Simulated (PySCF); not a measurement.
**Run report: GaAs₃H₆ (charge −1), EPR calculation**

The run: EPR calculation of GaAs₃H₆, charge −1, multiplicity 2. Method and program: UKS B3LYP, def2-TZVP-core on As Ga, pcH-1 on H, non-relativistic, mean-field spin-orbit, GIAO (PySCF 2.14.0).

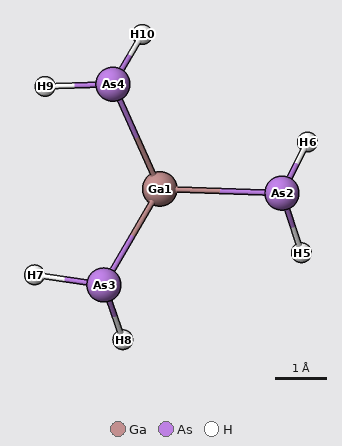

Fig. 1: The structure as given in the input (ball-and-stick view, seen on its broad side; atoms are numbered from 1 in the order of the input). Sticks mark near contacts. Bond lengths as drawn: As–Ga 2.54 Å and As–H 1.53 Å.

## Summary

- outcome: converged
- total energy: −8636.419773 hartree
- ⟨S²⟩: 0.753
- isotropic g: 2.0003
- hardware: 1 CPU thread, shared host
- wall time: 12 min
- peak memory: 2.3 GiB

## Input
```
{"job": {"kind": "epr"}, "charge": -1, "multiplicity": 2}
Ga     0.277730     0.203812     0.237178
As    -0.638198     1.672848    -1.616608
As    -1.799557    -0.650882     1.414029
As     1.135824    -1.846259    -0.983426
H     -0.935508     2.866001    -0.703272
H      0.722865     2.256755    -2.007459
H     -1.023308    -1.423707     2.484157
H     -1.946611     0.563365     2.335836
H      1.790845    -2.464150     0.255564
H      2.457348    -1.203409    -1.414539
```

The first line tells a small driver script what to run in PySCF; the rest is the geometry in Å.

Launch command:
```bash
OMP_NUM_THREADS=1 python <driver script> task.json out
```

## Log
```
UKS, coarse grid
  cycle   1  E = -8636.25617124  |g| = 2.61e+00
  cycle   2  E = -8636.25431608  |g| = 1.25e+00
  cycle   3  E = -8636.34487704  |g| = 7.36e-01
  cycle   4  E = -8636.41435183  |g| = 1.67e-01
  cycle   5  E = -8636.41942837  |g| = 2.29e-02
  cycle   6  E = -8636.41958796  |g| = 7.13e-03
  cycle   7  E = -8636.41962319  |g| = 1.77e-03
  cycle   8  E = -8636.41962536  |g| = 6.02e-04
UKS, final grid
  cycle   1  E = -8636.41977317  |g| = 4.77e-04
  cycle   2  E = -8636.41977310  |g| = 6.53e-04
  cycle   3  E = -8636.41977326  |g| = 5.46e-05
  cycle   4  E = -8636.41977326  |g| = 3.54e-05
  cycle   5  E = -8636.41977326  |g| = 8.56e-06
E = -8636.41977326 Eh   <S^2> = 0.7528 (exact 0.7500)
g shifts (ppm)      1          2          3
  rmc          -141       -141       -141
  gc              9         -2         -1
  oz_so       -8802        869       2280
  total       -8934        726       2137
hyperfine (MHz)  atom isotope    a_iso     a_fc   dipolar eigenvalues
    0  69Ga    1804.44    1813.43    -94.57    -94.19    188.76
    1  75As     -31.84     -26.52    -42.05    -39.51     81.56
    2  75As     -31.70     -26.53    -40.98    -38.43     79.41
    3  75As     -31.86     -26.70    -40.89    -38.37     79.26
    4    1H       6.12       6.07     -2.70     -0.15      2.85
    5    1H       7.42       7.37     -2.71     -0.17      2.88
    6    1H       4.66       4.61     -2.64     -0.14      2.78
    7    1H       9.49       9.45     -2.67     -0.22      2.89
    8    1H       6.69       6.64     -2.65     -0.18      2.82
    9    1H       7.52       7.48     -2.65     -0.19      2.84
```

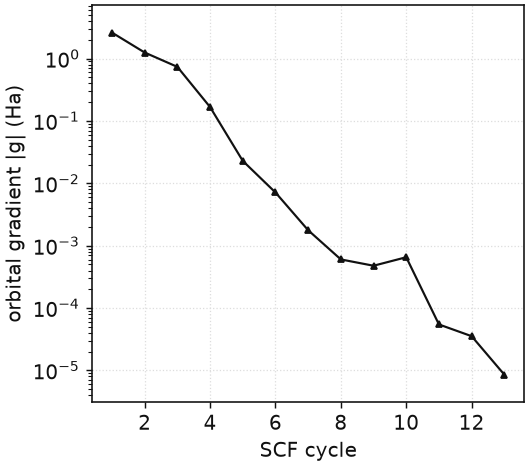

Fig. 2: Convergence of the self-consistent field: orbital gradient |g| against the SCF cycle. All cycles printed in the log are drawn one after another.

Hardware used: one thread of Intel Xeon Platinum 8488C. The machine was shared with other jobs.
